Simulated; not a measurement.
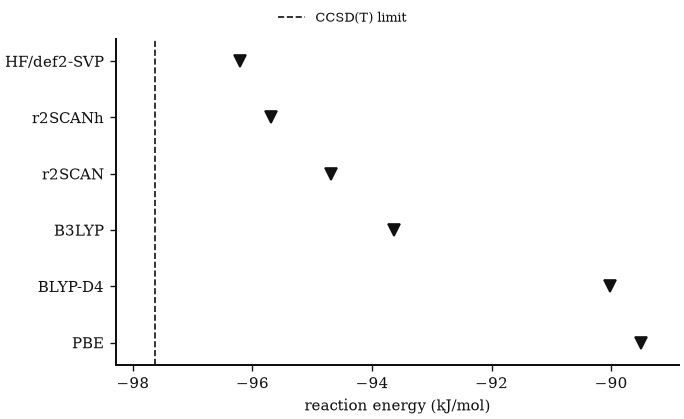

Electronic reaction energy of BSi₂H₅F₂ (B[Si](F)(F)[SiH3]) + BH₃S (BS) → B₂H₄S (BSB) + Si₂H₄F₂ (F[SiH](F)[SiH3]) (SMILES in brackets) at several levels (functionals in def2-TZVPP unless a basis is named), isolated molecules at PBE0-D4 triple-zeta geometries, minima by their frequencies, no zero-point or thermal terms. The line is frozen-core CCSD(T) at the basis limit (MP2 extrapolated from triple and quadruple zeta, plus CCSD(T) less MP2 in a smaller set). No dispersion term is added to r2SCANh, r2SCAN, B3LYP and PBE. The distance of HF/def2-SVP to the limit includes basis error.

**What do zero-point energy and temperature add?**

Zero-point change 4.3 kJ/mol; at 298.15 K and 1 bar the CCSD(T) limit plus thermal terms gives an enthalpy of reaction of −95.8 and a free energy of −90.6 kJ/mol (harmonic PBE0-D4 modes, ideal gas).

**Give the values.**

```
        level  kJ/mol  less CCSD(T) limit
  HF/def2-SVP   −96.2                 1.4
      r2SCANh   −95.7                 1.9
       r2SCAN   −94.7                 2.9
        B3LYP   −93.6                 4.0
      BLYP-D4   −90.0                 7.6
          PBE   −89.5                 8.1
CCSD(T) limit   −97.6                 0.0
```
